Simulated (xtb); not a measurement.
# [C3H11P2]+ (SMILES C[P+](C)(C)P): GFN0-xTB

Wanted: energy and forces of [C3H11P2]+. 

Program for the calculation: xtb 6.7.1.

4 further runs of the same task are left out: 4 set aside as unsound or not needed.

**1. The structure to begin with**

The species is [C3H11P2]+ (16 atoms), meant as a singlet with charge +1. SMILES: `C[P+](C)(C)P`. The P2–C4 distance was set to 2.721 Å, away from the relaxed value. At this shape a bond of the SMILES string is far longer than usual.

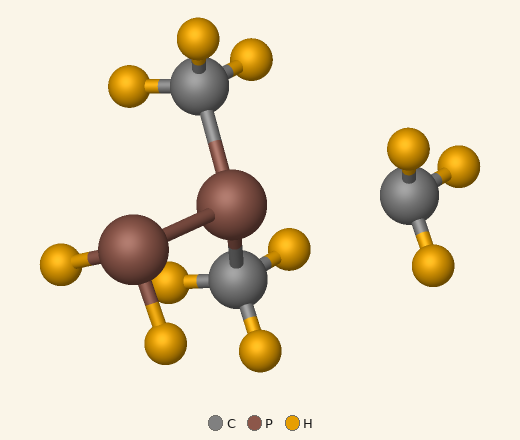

Viewed from a chosen angle; carbon grey, phosphorus brown, hydrogen amber.

**2. Energy and forces at GFN0-xTB**

The input, .CHRG:

```
1
```

The input, .UHF:

```
0
```

The input, coord:

```
$coord angs
    -0.6366360     1.5314200    -1.4082370  C
    -0.2093360     0.8822600     0.2404230  P
     1.3611540     1.6404000     0.7410430  C
     0.2250100    -1.7921100    -0.0126000  C
    -1.6694360     1.2024700     1.8187930  P
     0.1715440     1.3088000    -2.1037570  H
    -1.5544660     1.0653600    -1.7650570  H
    -0.7785760     2.6104000    -1.3579070  H
     1.6627440     1.2388300     1.7082230  H
     1.2447940     2.7203200     0.8270230  H
     2.1312340     1.4205800     0.0020830  H
     0.5156900    -2.2032000     0.9539000  H
     1.0201000    -1.9718100    -0.7358400  H
    -0.6843400    -2.2890400    -0.3491400  H
    -1.8189660     2.5476700     1.4623230  H
    -2.7179260     0.7854000     0.9908630  H
$end
```

The run is started by

```console
$ xtb coord --gfn 0 --json --grad | tee run.log
```

Log:

```text
* xtb version 6.7.1
[...]
          :  # basis functions                  54          :
[...]
          :  # electrons                        32          :
[...]
 Zeroth order Hamiltonian       ...        0 min,  0.001 sec (  9.333%)
[...]
         ::                     SUMMARY                     ::
         :::::::::::::::::::::::::::::::::::::::::::::::::::::
         :: total energy             -15.582553822511 Eh    ::
         :: gradient norm              0.041015563283 Eh/a0 ::
         :: HOMO-LUMO gap              2.002162194808 eV    ::
         ::.................................................::
         :: H0 energy                -17.100323326477 Eh    ::
         :: repulsion energy           0.228088385308 Eh    ::
         :: electrostat energy         1.294169827099 Eh    ::
         :: -> Gsolv                   0.000000000000 Eh    ::
         ::    -> Gsasa                0.000000000000 Eh    ::
         ::    -> Gshift               0.000000000000 Eh    ::
         :: dispersion energy         -0.004488708441 Eh    ::
         :: short-range corr.          0.000000000000 Eh    ::
         :: add. restraining           0.000000000000 Eh    ::
         :: total charge               1.000000000000 e     ::
         :::::::::::::::::::::::::::::::::::::::::::::::::::::
[...]
        16        2.0000           -0.4140066             -11.2657 (HOMO)
        17                         -0.3404285              -9.2635 (LUMO)
[...]
     #   Z          covCN         q      C6AA      α(0)
     1   6 C        3.700    -0.490    35.693     8.643
     2  15 P        2.968     0.207   154.889    22.303
     3   6 C        3.701    -0.487    35.572     8.628
     4   6 C        2.901    -0.579    49.485    11.498
     5  15 P        2.932     0.109   159.076    22.604
     6   1 H        0.926     0.222     0.992     1.557
     7   1 H        0.926     0.216     1.021     1.580
     8   1 H        0.926     0.214     1.031     1.588
     9   1 H        0.927     0.219     1.007     1.569
    10   1 H        0.926     0.215     1.028     1.585
    11   1 H        0.926     0.222     0.996     1.560
    12   1 H        0.925     0.262     0.832     1.426
    13   1 H        0.925     0.262     0.832     1.427
    14   1 H        0.925     0.261     0.836     1.430
[...]
     #   Z sym  total        # sym  WBO       # sym  WBO       # sym  WBO
 ---------------------------------------------------------------------------
     1   6 C    3.980 --     2 P    0.974     7 H    0.961     6 H    0.957
                             8 H    0.950
     2  15 P    3.848 --     3 C    0.995     1 C    0.974     5 P    0.962
                             4 C    0.747
     3   6 C    3.979 --     2 P    0.995     9 H    0.959    11 H    0.959
                            10 H    0.949
     4   6 C    3.905 --    12 H    0.994    13 H    0.994    14 H    0.994
                             2 P    0.747
     5  15 P    3.099 --    16 H    0.965     2 P    0.962    15 H    0.960
     6   1 H    0.981 --     1 C    0.957
     7   1 H    0.982 --     1 C    0.961
     8   1 H    0.980 --     1 C    0.950
     9   1 H    0.980 --     3 C    0.959
[...]
          | TOTAL ENERGY              -15.582553822511 Eh   |
          | GRADIENT NORM               0.041015563283 Eh/α |
          | HOMO-LUMO GAP               2.002162194808 eV   |
           -------------------------------------------------
[...]
```

Standard error:

```text
normal termination of xtb
```

Run time: 0.091 s. Hardware: 1 thread of AMD EPYC, shared host.

**3. Results**

Level: GFN0-xTB.

| quantity | value |
| --- | --- |
| total energy | -15.58255 Eh |
| HOMO energy | -11.27 eV |
| LUMO energy | -9.26 eV |
| HOMO–LUMO gap | 2.00 eV |
| dispersion energy | -11.79 kJ/mol |
| largest force on an atom | 1.469 eV/Å |
| mean polarisability (D4 model) | 91.9 bohr³ |
